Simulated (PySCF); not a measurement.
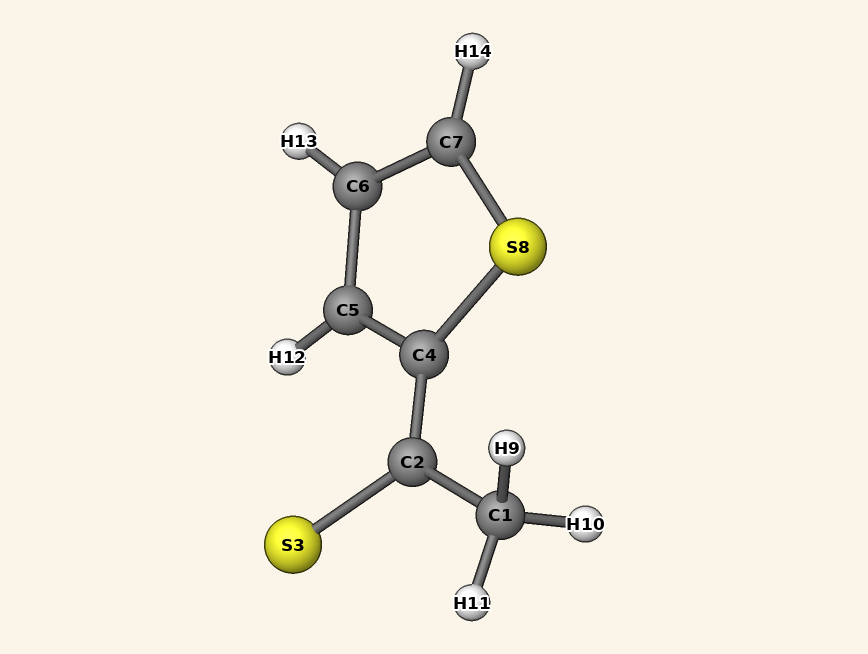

The questions are on isotropic NMR shieldings of the C atoms. Geometry: a frame of a GFN2-xTB molecular-dynamics simulation, not a minimum. Properties computed with GIAO PBE0/pcSseg-1 NMR shielding, non-relativistic, gas phase (PySCF 2.14.0).

List the isotropic NMR shieldings of the C atoms.

```json
{"atom": "C1", "σ (ppm)": "148.2"}
{"atom": "C2", "σ (ppm)": "−68.6"}
{"atom": "C4", "σ (ppm)": "36.9"}
{"atom": "C5", "σ (ppm)": "31.5"}
{"atom": "C6", "σ (ppm)": "46.1"}
{"atom": "C7", "σ (ppm)": "35.9"}
```

The PBE0/pcSseg-1 NMR shielding run behind this (14 atoms in its input) took 62 s of wall time on one thread (processor not recorded).
